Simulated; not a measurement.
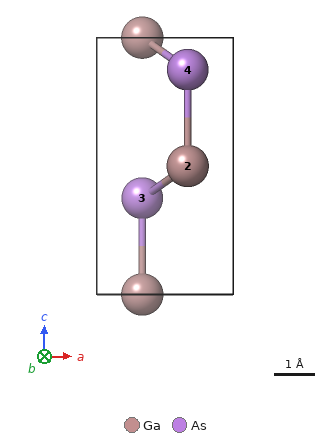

*The input geometry (ball-and-stick view of the cell of the calculation, along the b axis; atoms are numbered from 1 in the order of the input). An atom can appear more than once, as a periodic image.*

## Single-point calculation, with input and output: GaAs

System: GaAs (P6₃mc, 4 atoms in the cell).
Method: DFT, r2SCAN, plane waves, PAW.

The structure was built on a prototype by a generator. The run did not end well. The geometry comes from this level: r2SCAN (a point of a series of strains). It belongs to a series of runs on one base structure; here: uniaxial_z strain -1.0%. Figures and captions count atoms from 1; the log counts them from 0 in places.

**Input file**
```yaml
crystal:
  lattice:
    - [3.9943924251, 0.0, 0.0]
    - [-1.9971962126, 3.4592453128, 0.0]
    - [0.0, 0.0, 6.5187207151]
  atoms:
    - { symbol: Ga, position: [0.3333333333, 0.6666666667, -7.50329e-05] }
    - { symbol: Ga, position: [0.6666666667, 0.3333333333, 0.4999249671] }
    - { symbol: As, position: [0.3333333333, 0.6666666667, 0.3750750329] }
    - { symbol: As, position: [0.6666666667, 0.3333333333, 0.8750750329] }
kpoints:
  mp_grid: { grid: [6, 6, 4] }
hamiltonian:
  xc: r2scan
scf:
  occupations: { method: fixed }
dielectric: {}
```

Machine: 2 threads of AMD EPYC (Zen 3), 1656 GiB of memory available, shared host.

Command:
```bash
dft run input.yaml --threads 2 --pin off --max-ram 29491MiB --backend cpu --events-out ev --progress --plain --runs-dir out
```

**Log**
```
Engine: dft, x86_64-unknown-linux-gnu
Pseudopotentials: kind: paw
Pseudopotential: Ga, paw, valence charge 13, recommended cutoff 500 eV (meta_gga), Ga.paw
Pseudopotential: As, paw, valence charge 15, recommended cutoff 500 eV (meta_gga), As.paw
Functional definition: r2SCAN
  parameter k0 = 0.174
  parameter k1 = 0.065
  parameter a1 = 4.9479
  exchange = r2scan_x(k0 = k0, k1 = k1, a1 = a1)
  correlation = r2scan_c
Crystal: 4 atoms, lattice volume = 90.073 Å³
Basis set: ecut = 500 eV, 2297 PW (Γ), exchange–correlation on 120×120×192 points (64 copies of the dense FFT grid, shifted against one another)
Bands: 34, of which v1, the nominal top of the filled ones, is band 28 counted from 1 (27 counted from 0)
Symmetry: 12 space group operations
k-points: 47 of 144 (irreducible under 2 space group operations, time reversal used)
Non-local potential: Ga, projectors of the file, l = 0: 2, l = 1: 2, l = 2: 3, l = 3: 1
Non-local potential: As, projectors of the file, l = 0: 2, l = 1: 2, l = 2: 3, l = 3: 1
PAW form: soft (Blöchl's): semilocal exchange-correlation on the pseudo side does not see the compensation charge
PAW frozen core: Ga, regenerated for the run's functional (the file was generated under x = pbe(κ = 0.804, μ = 0.2195149727645171), c = pbe(β = 0.06672455060314922))
PAW frozen core: As, regenerated for the run's functional (the file was generated under x = pbe(κ = 0.804, μ = 0.2195149727645171), c = pbe(β = 0.06672455060314922))
PAW one-centre angular grid: Ga, 590 points (default); XC on 160 Gauss nodes
PAW one-centre angular grid: As, 590 points (default); XC on 160 Gauss nodes
Initial density: superposition of atomic densities (neutral atoms: chi_scale 0, normalization atom), corrected by the library's trained network
Initial wavefunctions: pseudopotential atomic-orbital guess
Functional: x = r2scan, c = r2scan; τ floored in thin density (d = 2e-4 eV/Å³)
SCF iter   1: F=—  HF=-17311.424175 eV  |F-HF|=—  |Δ(HF+E_count)|=         —  Δρ=8.23e-3  dr2=2.27e-2  dr2_τ=9.19e-3  ethr=1.77e-3  ⟨swp⟩=4.6  Hψ=5353  notcnv=0  defer=164
preconditioner: auto → Resta (q_TF=auto, 2.521 Å⁻¹)  ε∞=3.3  [insulator: Δε(μ)=0.968 eV  Ē_g=15.484 eV  n_scr=22 (ndim 8)  ℏωp=23.5 eV  f_vac=0.082  ε∞_Penn≈3.3]
SCF iter   2: F=—  HF=-17311.443958 eV  |F-HF|=—  |Δ(HF+E_count)|=   1.98e-2  Δρ=2.17e-3  dr2=2.43e-3  dr2_τ=7.68e-5  ethr=4.06e-5  ⟨swp⟩=3.0  Hψ=3466  notcnv=0  defer=186
SCF iter   3: F=—  HF=-17311.443735 eV  |F-HF|=—  |Δ(HF+E_count)|=   2.22e-4  Δρ=1.86e-3  dr2=1.31e-3  dr2_τ=7.58e-6  ethr=4.34e-6  ⟨swp⟩=2.0  Hψ=2477  notcnv=0  defer=186
SCF iter   4: F=—  HF=-17311.443989 eV  |F-HF|=—  |Δ(HF+E_count)|=   2.54e-4  Δρ=3.16e-4  dr2=6.31e-5  dr2_τ=1.34e-6  ethr=2.33e-6  ⟨swp⟩=3.0  Hψ=2947  notcnv=0  defer=186
SCF iter   5: F=—  HF=-17311.443961 eV  |F-HF|=—  |Δ(HF+E_count)|=   2.80e-5  Δρ=9.87e-5  dr2=5.21e-6  dr2_τ=1.92e-7  ethr=1.13e-7  ⟨swp⟩=2.0  Hψ=2851  notcnv=0  defer=69
SCF iter   6: F=—  HF=-17311.443970 eV  |F-HF|=—  |Δ(HF+E_count)|=   8.95e-6  Δρ=3.50e-5  dr2=1.28e-6  dr2_τ=1.35e-8  ethr=9.30e-9  ⟨swp⟩=2.0  Hψ=2378  notcnv=0  defer=63
SCF iter   7: F=—  HF=-17311.443971 eV  |F-HF|=—  |Δ(HF+E_count)|=   1.03e-6  Δρ=9.98e-6  dr2=1.46e-7  dr2_τ=5.96e-10  ethr=2.28e-9  ⟨swp⟩=2.0  Hψ=1911  notcnv=0  defer=63
SCF iter   8: F=—  HF=-17311.443971 eV  |F-HF|=—  |Δ(HF+E_count)|=   1.49e-8  Δρ=8.51e-7  dr2=6.44e-10  dr2_τ=9.75e-12  ethr=2.61e-10  ⟨swp⟩=2.3  Hψ=2501  notcnv=0  defer=63
SCF iter   9: F=—  HF=-17311.443971 eV  |F-HF|=—  |Δ(HF+E_count)|=  4.40e-10  Δρ=4.37e-7  dr2=2.38e-10  dr2_τ=1.24e-12  ethr=1.00e-12  ⟨swp⟩=8.5  Hψ=6226  notcnv=0
SCF iter  10: F=-17311.443971 eV  HF=-17311.443971 eV  |F-HF|=7.28e-12  |Δ(HF+E_count)|=  3.64e-12  Δρ=4.96e-8  dr2=2.50e-12  dr2_τ=2.62e-14  ethr=1.00e-12  ⟨swp⟩=3.0  Hψ=3458  notcnv=0
SCF 1 converged in 10 iterations: F = -17311.443971 eV  dr2 = 2.50e-12
  greatest PAW one-centre occupation: 0.999 electrons in one spin orbital (limit 2), on the As atom at site 2 (counted from 0), in its partial waves of l = 2
DFPT response loops at Γ: preconditioner auto → Resta (q_TF=auto, 2.521 Å⁻¹)  ε∞=7.7 (no band partly filled); β = 1.00, the filter's whole step (`scf.mixing.beta` (0.50) is not read by the response loops at its default; to damp them type it under 1.00, their step now; it binds the ground state too); Broyden in place of MSR1
── the response to a field inside a basis, on 18×18×10 k-points: an SCF that follows is theirs, and a resumed run solves both again ──
Bands: 29, of which v1, the nominal top of the filled ones, is band 28 counted from 1 (27 counted from 0)
k-points: 450
Initial density: handed on by an earlier stage of this run
Initial wavefunctions: pseudopotential atomic-orbital guess (no wavefunctions were taken with the density)
Eigensolver: Dense (450 Hₖ)
SCF iter   1: F=—  HF=-17311.425296 eV  |F-HF|=—  |Δ(HF+E_count)|=         —  Δρ=3.61e-4  dr2=1.17e-4  dr2_τ=2.81e-6  ethr=1.00e-1
preconditioner: auto → Resta (q_TF=auto, 2.521 Å⁻¹)  ε∞=4.1  [insulator: Δε(μ)=1.052 eV  Ē_g=13.277 eV  n_scr=22 (ndim 8)  ℏωp=23.5 eV  f_vac=0.081  ε∞_Penn≈4.1]
SCF iter   2: F=—  HF=-17311.425302 eV  |F-HF|=—  |Δ(HF+E_count)|=   5.72e-6  Δρ=2.27e-4  dr2=3.94e-5  dr2_τ=5.14e-7  ethr=2.10e-7
SCF iter   3: F=—  HF=-17311.425312 eV  |F-HF|=—  |Δ(HF+E_count)|=   1.04e-5  Δρ=7.63e-5  dr2=5.81e-6  dr2_τ=8.54e-8  ethr=7.04e-8
SCF iter   4: F=—  HF=-17311.425311 eV  |F-HF|=—  |Δ(HF+E_count)|=   1.20e-6  Δρ=2.10e-5  dr2=5.24e-7  dr2_τ=5.66e-9  ethr=1.04e-8
SCF iter   5: F=-17311.425311 eV  HF=-17311.425311 eV  |F-HF|=2.02e-8  |Δ(HF+E_count)|=   2.50e-7  Δρ=5.79e-6  dr2=2.95e-8  dr2_τ=5.73e-10  ethr=9.37e-10
SCF 1 converged in 5 iterations: F = -17311.425311 eV  dr2 = 2.95e-8
  greatest PAW one-centre occupation: 0.999 electrons in one spin orbital (limit 2), on the As atom at site 3 (counted from 0), in its partial waves of l = 2
DFPT response loops at Γ: preconditioner auto → Resta (q_TF=auto, 2.521 Å⁻¹)  ε∞=7.5 (no band partly filled); β = 1.00, the filter's whole step (`scf.mixing.beta` (0.50) is not read by the response loops at its default; to damp them type it under 1.00, their step now; it binds the ground state too); Broyden in place of MSR1
```

**What the run reported**

```json
{"quantity": "outcome", "value": "stopped at the time limit"}
{"quantity": "space group (tolerance 0.01 Å)", "value": "P6₃mc (186)"}
{"quantity": "wall time", "value": "6.3 min (CPU time 13 min)"}
{"quantity": "peak memory", "value": "4.4 GiB"}
```

**What went wrong**

The run was cut off by its time limit, so the output is incomplete.
